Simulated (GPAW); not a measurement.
**Core-hole calculation of the Y L₃ edge in YIn (Pm-3m)**

What does one-electron theory with a core hole give for the Y L₃ edge of YIn (Pm-3m)?

Method: X-ray absorption from dipole matrix elements to empty bands, plane-wave PAW LDA, in GPAW 26.7.0.

## 1. Set-up

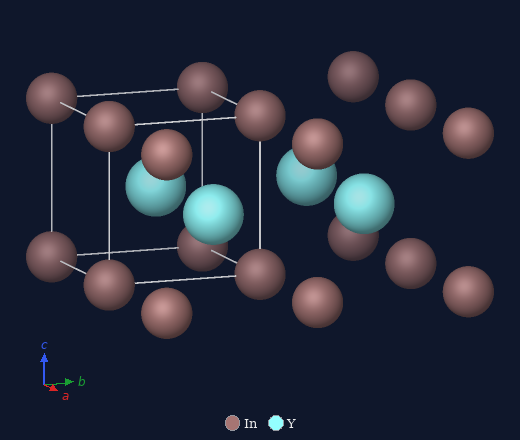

The cell as given, slightly off an axis (indium brown, yttrium teal). 2×2×1 cells are drawn. Some periodic images of atoms are drawn too.

Coordinates:

```cif
data_structure
_symmetry_space_group_name_H-M 'Pm-3m'
_symmetry_Int_Tables_number 221
_cell_length_a 3.8100
_cell_length_b 3.8100
_cell_length_c 3.8100
_cell_angle_alpha 90.000
_cell_angle_beta 90.000
_cell_angle_gamma 90.000
_cell_volume 55.31
loop_
_atom_site_label
_atom_site_type_symbol
_atom_site_symmetry_multiplicity
_atom_site_Wyckoff_symbol
_atom_site_fract_x
_atom_site_fract_y
_atom_site_fract_z
_atom_site_occupancy
In1 In 1 a 0.00000 0.00000 0.00000 1
Y1 Y 1 b 0.50000 0.50000 0.50000 1
```

## 2. Ground state of the crystal

The ground state comes first: it tells whether the system has a gap, which decides how the excited electron is treated.

scf.py

```python
import numpy as np
from ase import Atoms
from ase.parallel import parprint, paropen
from gpaw import GPAW, PW, FermiDirac, Mixer, MixerDif, setup_paths
from gpaw.test import gen
setup_paths.insert(0, '.')
gen('Y', name='nch2p', xcname='LDA', corehole=(2, 1, 0), write_xml=True)
from gpaw.mpi import world
world.barrier()

atoms = Atoms('InY',
    cell=[[3.81, 0, 0],
     [0, 3.81, 0],
     [0, 0, 3.81]],
    scaled_positions=[[0, 0, 0],
     [0.5, 0.5, 0.5]],
    pbc=True)
atoms.calc = calc = GPAW(legacy_gpaw=True, mode=PW(430, force_complex_dtype=True), xc='LDA', setups={1: 'nch2p'},
    kpts={'size': (7, 7, 7), 'gamma': True}, occupations=FermiDirac(0.05),
    charge=0, mixer=Mixer(0.1, 5, 50), maxiter=150,
    convergence={'density': 0.0001, 'eigenstates': 1e-6}, txt='scf.txt')
energy = atoms.get_potential_energy() + calc.get_reference_energy()
ef = calc.get_fermi_level()
out = dict(energy=energy, fermi=ef, forces=atoms.get_forces().tolist())
parprint(f'all-electron energy {energy:.4f} eV, Fermi level {ef:.4f} eV')
ev = np.array([[calc.get_eigenvalues(k, s) for k in range(len(calc.get_ibz_k_points()))] for s in range(calc.get_number_of_spins())])
out['homo'], out['lumo'], out['counts'] = ev[ev < ef].max(), ev[ev > ef].min(), sorted(set((ev < ef).sum((0, 2)).tolist()))
out['filled'] = (ev[:, 0] < ef).sum(1).tolist()
import json
with paropen('out.json', 'w') as f:
    json.dump(out, f)
```

Launch:

```bash
$ OMP_NUM_THREADS=1 mpirun -n 4 gpaw python scf.py
```

Numbers of over 12 decimals in the logs are rounded to 6 here.

Log:

```text
Input parameters:
  convergence: {density: 0.0001,
                eigenstates: 1e-06}
  kpts: {gamma: True,
         size: (7, 7, 7)}
  maxiter: 150
  mixer: {backend: pulay,
          beta: 0.1,
          method: separate,
          nmaxold: 5,
          weight: 50}
  mode: {ecut: 430.0,
         force_complex_dtype: True,
         name: pw}
  occupations: {fixmagmom: False,
                name: fermi-dirac,
                width: 0.05}
  setups: {1: nch2p}

Initialize ...

[... PAW data sets ...]

Reference energy: -251822.176845  # eV

Spin-paired calculation

[... convergence settings ...]
Symmetries present (total): 48
  [... symmetry matrices ...]

343 k-points: 7 x 7 x 7 Monkhorst-Pack grid
20 k-points in the irreducible part of the Brillouin zone
       k-points in crystal coordinates                weights
   0:     0.00000000    0.00000000    0.00000000          1/343
   1:     0.14285714    0.00000000    0.00000000          6/343
   2:     0.14285714    0.14285714    0.00000000         12/343
   3:     0.14285714    0.14285714    0.14285714          8/343
   4:     0.28571429    0.00000000    0.00000000          6/343
   5:     0.28571429    0.14285714    0.00000000         24/343
   6:     0.28571429    0.14285714    0.14285714         24/343
   7:     0.28571429    0.28571429    0.00000000         12/343
   8:     0.28571429    0.28571429    0.14285714         24/343
   9:     0.28571429    0.28571429    0.28571429          8/343
          ...
  19:     0.42857143    0.42857143    0.42857143          8/343

Wave functions: Plane wave expansion
  Cutoff energy: 430.000 eV
  Number of coefficients (min, max): 1094, 1141
  Pulay-stress correction: 0.000000 eV/Ang^3 (de/decut=0.000000)
  Using FFTW library
  Wavefunction extrapolation:
    Improved wavefunction reuse through dual PAW basis

Occupation numbers: Fermi-Dirac:
  width: 0.0500  # eV

Eigensolver
   Davidson(niter=2)

Densities:
  Coarse grid: 20*20*20 grid
  Fine grid: 40*40*40 grid
  Total Charge: 0.000000

Density mixing:
  Method: separate
  Backend: pulay
  Linear mixing parameter: 0.1
  old densities: 5
  Width of damping distribution: 1.1
  Damping of long wavelength oscillations: 50

[... Hamiltonian set-up ...]
Number of atoms: 2
Number of atomic orbitals: 22
Number of bands in calculation: 19
Number of valence electrons: 24
Bands to converge: occupied

... initialized

Initializing position-dependent things.

Density initialized from atomic densities
Creating initial wave functions:
  19 bands from LCAO basis set

Positions:
   0 In     0.000000    0.000000    0.000000    ( 0.0000,  0.0000,  0.0000)
   1 Y      1.905000    1.905000    1.905000    ( 0.0000,  0.0000,  0.0000)

Unit cell:
           periodic     x           y           z      points  spacing
  1. axis:    yes    3.810000    0.000000    0.000000    20     0.1905
  2. axis:    yes    0.000000    3.810000    0.000000    20     0.1905
  3. axis:    yes    0.000000    0.000000    3.810000    20     0.1905

  Lengths:   3.810000   3.810000   3.810000
  Angles:   90.000000  90.000000  90.000000

Effective grid spacing dv^(1/3) = 0.1905

iter:   1    -9.809921
iter:   2    -9.764739   -2.17  -1.46
iter:   3    -9.667801   -1.69  -1.51
iter:   4    -9.675445   -3.01  -2.16
iter:   5    -9.675149c  -3.61  -2.18
iter:   6    -9.655392   -3.01  -2.25
iter:   7    -9.655708   -4.63  -2.87
iter:   8    -9.654976c  -4.66  -2.83
iter:   9    -9.654662c  -4.21  -3.04
iter:  10    -9.654609c  -5.67  -3.79
iter:  11    -9.654568c  -6.15c -3.92
iter:  12    -9.654554c  -6.28c -3.91
iter:  13    -9.654546c  -6.71c -4.07c

Converged after 13 iterations.

Dipole moment: (-0.000000, -0.000000, -0.000000) |e|*Ang

Energy contributions relative to reference atoms: (reference = -251822.176845)

Kinetic:         +3.581800
Potential:       -2.945495
External:        +0.000000
XC:             -10.413106
Entropy (-ST):   -0.009800
Local:           +0.127154
SIC:             +0.000000
--------------------------
Free energy:     -9.659446
Extrapolated:    -9.654546

Showing only first 2 kpts
 Kpt  Band  Eigenvalues  Occupancy
  0    10      6.85819    1.99513
  0    11      6.85819    1.99513
  0    12      9.91000    0.00000
  0    13      9.91000    0.00000

  1    10      6.48524    2.00000
  1    11      6.92697    1.98085
  1    12      9.01423    0.00000
  1    13      9.01423    0.00000

Fermi level: 7.15892

No gap
No difference between direct/indirect transitions

Forces in eV/Ang:
  0 In    0.00000    0.00000    0.00000
  1 Y    -0.00000    0.00000    0.00000
Scalar-relativistic atomic LDA calculation for Y (Yttrium, Z=39)
Core hole in 2p state (2p occupation: 6.0)
750 radial gridpoints.
|------------------------------------------------|
|------------------------------------------------|
[... the atom generator's iteration count ...]

Energy contributions:
-------------------------
Kinetic:    +3468.645094
XC:          -105.479064
Potential:  -6743.658531
-------------------------
Total:      -3380.492502

state      eigenvalue         ekin         rmax
-----------------------------------------------
1s^2.0 :  -618.543443   785.386613        0.025
2s^2.0 :   -84.799187   156.853497        0.141
2p^6.0 :   -75.594584   151.889632        0.113
3s^2.0 :   -13.512336    39.809453        0.422
3p^6.0 :   -10.520490    36.681922        0.416
3d^10.0:    -5.564517    31.548104        0.361
4s^2.0 :    -1.763072     8.054635        1.128
4p^6.0 :    -1.027192     6.241997        1.244
4d^1.0 :    -0.097195     2.169838        1.804
5s^2.0 :    -0.155371     0.952255        3.320
5p^0.0 :    -0.054980     0.500247        4.410
-----------------------------------------------
(units: Bohr and Hartree)

Generating PAW setup
Kinetic energy of the core from tauc = 3468.026130082191
Cutoffs:
rc(s)=2.510
rc(p)=2.490
rc(d)=2.430
rc(vbar)=2.450
rc(comp)=2.410
rc(nct)=2.510

Kinetic energy of the core states: 3411.009492
Charge: 0.0
Core electrons: 28.0
Valence electrons: 11.0
Pseudo-core charge: 0.003786
Shape function alpha=1.722
Pseudo-electron charge 7.472037
state    eigenvalue         norm
--------------------------------
4s(2) :    -1.763072     0.685202
5s(2) :    -0.155371     0.971849
4p(6) :    -1.027192     0.548140
5p(0) :    -0.054980     0.976393
4d(1) :    -0.097195     0.865310
*d    :     0.902805
--------------------------------

Diagonalizing with gridspacing h=0.050

state   all-electron     PAW
-------------------------------
4s:      -1.763072    -1.763529
4p:      -1.027192    -1.027856
4d:      -0.097195    -0.097523
*f:                    0.059866
-------------------------------
all-electron energy -251831.8314 eV, Fermi level 7.1589 eV
```

Run time: 7 s. Hardware: 4 MPI ranks of AMD EPYC 9R14 (Zen 4), shared host; peak memory 0.17 GiB.

The mesh shows no gap, so the system is treated as a metal and the core electron is put at the Fermi level (neutral cell).

## 3. Spectrum without a core hole, Y atom 2

Without a hole the spectrum is the empty density of states of the right symmetry on the absorber, weighted by matrix elements. It needs only the small cell and serves as the baseline. The data set with a hole of occupation 0 only carries the core orbital.

The absorber has 8 In at 3.30 Å and 6 Y at 3.81 Å (cube and octahedron, as in bcc, site symmetry m-3m).

xas.py

```python
import numpy as np
from ase import Atoms
from ase.parallel import parprint, paropen
from gpaw import GPAW, PW, FermiDirac, Mixer, MixerDif, setup_paths
from gpaw.test import gen
setup_paths.insert(0, '.')
gen('Y', name='nch2p', xcname='LDA', corehole=(2, 1, 0), write_xml=True)
from gpaw.mpi import world
world.barrier()

atoms = Atoms('InY',
    cell=[[3.81, 0, 0],
     [0, 3.81, 0],
     [0, 0, 3.81]],
    scaled_positions=[[0, 0, 0],
     [0.5, 0.5, 0.5]],
    pbc=True)
atoms.calc = calc = GPAW(legacy_gpaw=True, mode=PW(430, force_complex_dtype=True), xc='LDA', setups={1: 'nch2p'},
    kpts={'size': (9, 9, 9), 'gamma': True}, occupations=FermiDirac(0.1),
    charge=0, mixer=Mixer(0.1, 5, 50), maxiter=150,
    convergence={'density': 0.0001, 'eigenstates': 1e-6}, txt='scf.txt')
energy = atoms.get_potential_energy() + calc.get_reference_energy()
ef = calc.get_fermi_level()
out = dict(energy=energy, fermi=ef, forces=atoms.get_forces().tolist())
parprint(f'all-electron energy {energy:.4f} eV, Fermi level {ef:.4f} eV')
ev = np.array([[calc.get_eigenvalues(k, s) for k in range(len(calc.get_ibz_k_points()))] for s in range(calc.get_number_of_spins())])
out['homo'], out['lumo'], out['counts'] = ev[ev < ef].max(), ev[ev > ef].min(), sorted(set((ev < ef).sum((0, 2)).tolist()))
out['filled'] = (ev[:, 0] < ef).sum(1).tolist()

from ase.units import Ha
from gpaw.xas import dipole_matrix_elements
nb = int(calc.get_number_of_electrons() / 2) + 41
top = nb
nscf = calc.fixed_density(kpts={'size': (7, 7, 7), 'gamma': True},
    convergence={'eigenstates': 1.0}, txt='nscf.txt')
nscf.diagonalize_full_hamiltonian(nbands=nb)
cell = atoms.cell.array
ops = [cell.T @ U.T @ np.linalg.inv(cell.T) for U in nscf.wfs.kd.symmetry.op_scc]
E = np.arange(-25, 34, 0.1)
fwhm = np.interp(E, [4, 25], [1.5, 3.5])
Y, X, zero, highest = 0, 0, 1e9, 1e9
for spin in range(nscf.get_number_of_spins()):
    wfs = nscf.wfs
    mine = wfs.bd.get_slice()  # this rank's bands
    A = dipole_matrix_elements(wfs.setups[1])
    eps = np.zeros((wfs.kd.nibzkpts, nb))
    d = np.zeros((3, A.shape[1], wfs.kd.nibzkpts, nb), complex)
    for kpt in wfs.kpt_u:
        if kpt.s == spin and 1 in kpt.P_ani:
            eps[kpt.k, mine] = kpt.eps_n * Ha
            d[:, :, kpt.k, mine] = (kpt.weight * wfs.nspins / 2) ** 0.5 * np.inner(A, kpt.P_ani[1])
    world.sum(eps)
    world.sum(d)
    T = np.einsum('amkn,bmkn->abkn', d, d.conj()).real
    T = sum(np.einsum('ai,ijkn,bj->abkn', R, T, R) for R in ops) / len(ops)
    empty = eps > ef
    zero, highest = min(zero, eps[empty].min()), min(highest, eps[:, top - 1].min())
    lines = [(eps, T, empty)] if spin == 0 else lines + [(eps, T, empty)]
for eps, T, empty in lines:
    f = np.einsum('aakn->akn', T).reshape(3, -1)
    x = eps.ravel() - zero
    w = np.interp(x, E, fwhm) / 2.35482
    g = np.exp(-0.5 * ((E[:, None] - x) / w) ** 2) / (w * (2 * np.pi) ** 0.5)
    Y = Y + (f * empty.ravel()) @ g.T
    X = X + (f * ~empty.ravel()) @ g.T
out.update(E=E.round(2).tolist(), xas=Y.tolist(), xes=X.tolist(), zero=zero, valid=highest - zero, nk=len(eps), nb=nb)
for i in range(0, len(E), 10):
    parprint(f'{E[i]:7.2f}', *(f'{v:10.3e}' for v in Y[:, i]))
import json
with paropen('out.json', 'w') as f:
    json.dump(out, f)
```

Launch:

```bash
$ OMP_NUM_THREADS=1 mpirun -n 4 gpaw python xas.py
```

Log:

```text
Input parameters:
  convergence: {density: 0.0001,
                eigenstates: 1e-06}
  kpts: {gamma: True,
         size: (9, 9, 9)}
  maxiter: 150
  mixer: {backend: pulay,
          beta: 0.1,
          method: separate,
          nmaxold: 5,
          weight: 50}
  mode: {ecut: 430.0,
         force_complex_dtype: True,
         name: pw}
  occupations: {fixmagmom: False,
                name: fermi-dirac,
[...]
*d    :     0.902805
--------------------------------

Diagonalizing with gridspacing h=0.050

state   all-electron     PAW
-------------------------------
4s:      -1.763072    -1.763529
4p:      -1.027192    -1.027856
4d:      -0.097195    -0.097523
*f:                    0.059866
-------------------------------
all-electron energy -251831.8374 eV, Fermi level 7.1166 eV
[...]
32.00  9.926e-06  9.926e-06  9.926e-06
  33.00  1.041e-05  1.041e-05  1.041e-05
[key lines of the parts left out:]
Converged after 12 iterations.
Dipole moment: (-0.000000, -0.000000, -0.000000) |e|*Ang
Free energy:     -9.681460
Fermi level: 7.11664
```

Elapsed: 13 s, on 4 MPI ranks; peak memory 0.33 GiB.

The Y L₃ spectrum, Y atom 2, no core hole (energy from the lowest empty level; intensity scaled to a mean of 1 over the first 20 eV):

| E (eV) | intensity |
| --- | --- |
| -2.0 | 0.00 |
| -0.5 | 0.29 |
| 1.0 | 1.51 |
| 2.5 | 1.77 |
| 4.0 | 2.23 |
| 5.5 | 1.44 |
| 7.0 | 1.20 |
| 8.5 | 0.73 |
| 10.0 | 0.47 |
| 11.5 | 0.41 |
| 13.0 | 0.54 |
| 14.5 | 0.84 |
| 16.0 | 0.80 |
| 17.5 | 0.61 |
| 19.0 | 0.61 |
| 20.5 | 0.67 |
| 22.0 | 0.65 |
| 23.5 | 0.60 |
| 25.0 | 0.56 |
| 26.5 | 0.60 |
| 28.0 | 0.64 |
| 29.5 | 0.59 |
| 31.0 | 0.49 |

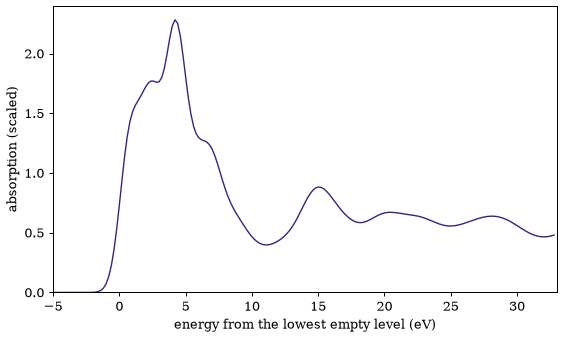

The Y L₃ edge, Y atom 2, no core hole: main maxima at 4.2, 15.0 and 20.4 eV.

Main maxima below 30 eV (height): 4.2 eV (2.28), 15.0 eV (0.88), 20.4 eV (0.67) and 28.2 eV (0.64). At an L edge the dipole rule selects empty d (and weakly s) states on the absorber, and the strong line at the onset measures the empty part of its d band.

The same matrix elements for filled bands give the Y L₃ emission of Y atom 2 (ground-state approximation; energy from the lowest empty level, largest value 1):

| E (eV) | emission |
| --- | --- |
| -24.0 | 0.00 |
| -22.5 | 0.00 |
| -21.0 | 0.00 |
| -19.5 | 0.00 |
| -18.0 | 0.00 |
| -16.5 | 0.00 |
| -15.0 | 0.00 |
| -13.5 | 0.00 |
| -12.0 | 0.00 |
| -10.5 | 0.00 |
| -9.0 | 0.00 |
| -7.5 | 0.02 |
| -6.0 | 0.08 |
| -4.5 | 0.08 |
| -3.0 | 0.26 |
| -1.5 | 0.87 |
| 0.0 | 0.68 |
| 1.5 | 0.01 |
| 3.0 | 0.00 |

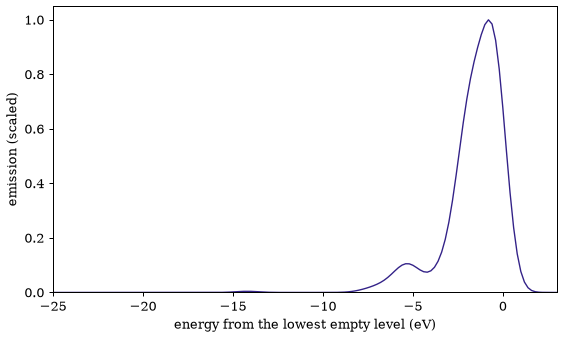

X-ray emission from the filled bands.

Emission maxima: -0.8 eV (1.00).

## 4. Reference energy of the supercell

The photon energy needs a difference of total energies, so the cell and mesh of the coming hole run are first run without a hole.

Changes to scf.py since step 2:

```diff
@@ -10,11 +10,17 @@
 
-atoms = Atoms('InY',
-    cell=[[3.81, 0, 0],
-     [0, 3.81, 0],
-     [0, 0, 3.81]],
+atoms = Atoms('In4Y4',
+    cell=[[3.81, 3.81, 3.81],
+     [-3.81, 3.81, -3.81],
+     [-3.81, 3.81, 3.81]],
     scaled_positions=[[0, 0, 0],
-     [0.5, 0.5, 0.5]],
+     [0.5, 0.5, 0],
+     [0, 0.5, 0.5],
+     [0.5, 0, 0.5],
+     [0.5, 0, 0],
+     [0, 0.5, 0],
+     [0.5, 0.5, 0.5],
+     [0, 0, 0.5]],
     pbc=True)
-atoms.calc = calc = GPAW(legacy_gpaw=True, mode=PW(430, force_complex_dtype=True), xc='LDA', setups={1: 'nch2p'},
-    kpts={'size': (7, 7, 7), 'gamma': True}, occupations=FermiDirac(0.05),
+atoms.calc = calc = GPAW(legacy_gpaw=True, mode=PW(430, force_complex_dtype=True), xc='LDA', setups={4: 'nch2p'},
+    kpts={'size': (5, 5, 5), 'gamma': True}, occupations=FermiDirac(0.1),
     charge=0, mixer=Mixer(0.1, 5, 50), maxiter=150,
```

Launch:

```bash
$ OMP_NUM_THREADS=1 mpirun -n 4 gpaw python scf.py
```

Log:

```text
Input parameters:
  convergence: {density: 0.0001,
                eigenstates: 1e-06}
  kpts: {gamma: True,
         size: (5, 5, 5)}
  maxiter: 150
  mixer: {backend: pulay,
          beta: 0.1,
          method: separate,
          nmaxold: 5,
          weight: 50}
  mode: {ecut: 430.0,
         force_complex_dtype: True,
         name: pw}
  occupations: {fixmagmom: False,
                name: fermi-dirac,
[...]
5s(2) :    -0.155371     0.971849
4p(6) :    -1.027192     0.548140
5p(0) :    -0.054980     0.976393
4d(1) :    -0.097195     0.865310
*d    :     0.902805
--------------------------------

Diagonalizing with gridspacing h=0.050

state   all-electron     PAW
-------------------------------
4s:      -1.763072    -1.763529
4p:      -1.027192    -1.027856
4d:      -0.097195    -0.097523
*f:                    0.059866
-------------------------------
all-electron energy -1007327.3408 eV, Fermi level 7.1417 eV
[key lines of the parts left out:]
Converged after 16 iterations.
Dipole moment: (0.000000, -0.000000, -0.000000) |e|*Ang
Free energy:    -38.716082
Fermi level: 7.14166
```

It took 21 s on 4 MPI ranks; peak memory 0.29 GiB; 83 s of CPU time.

Reference energy: -1007327.341 eV with the cores included.

(Continued in part 2 of 3.)

[Banner, clock and machine lines of the logs are left out without a mark of their own.]

[Logs are printed without paths, hosts, clocks, repeated set-up lines and the standing remarks that a program may print on its own settings, such as how far it seeks lower states.]

[Hosts, paths, dates, database ids (printed as entryN), source tags and the programs' standing remarks are cut or masked in the printed files.]

[Lists of maxima count a maximum above −3 eV only where it reaches 4 % of the highest in the window and stands out from its surroundings by 2 % of it (1.5 % where it reaches 55 %); shoulders and weaker maxima are passed over, and of the rest the first, up to two pre-edge ones and the few strongest are named.]
